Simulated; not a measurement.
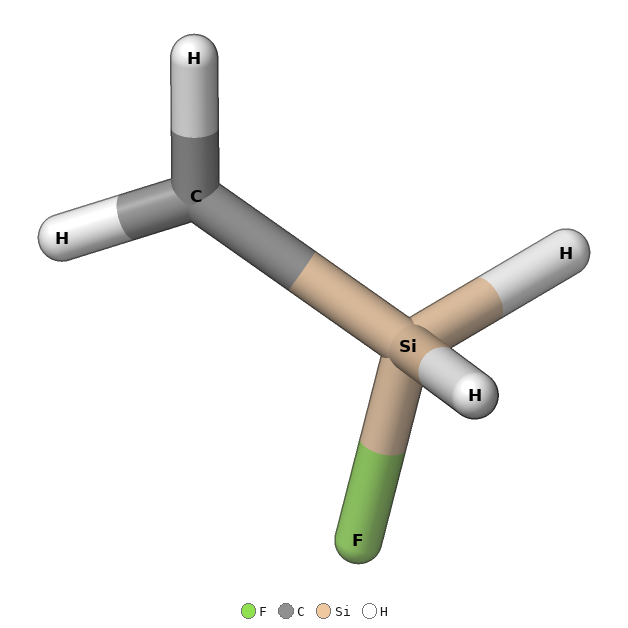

Charge 0, doublet. Computed geometry: PBE0-D4/def2-TZVP optimisation. No frequency run is at hand to confirm it as a minimum. Method: UKS PBE0-D4/def2-TZVPP.

Predict the main results.

The species is CH₄FSi.
- HOMO energy (Kohn–Sham orbital): −7.29 eV
- ⟨S²⟩ of the determinant: 0.755
- dispersion correction: −7.8 kJ/mol

Timing: the PBE0-D4/def2-TZVPP run behind this (7 atoms in its input) needed 3.4 s of wall time on 2 threads of Arm Neoverse V1. The host was shared, so the time is rough. The program was a development build.
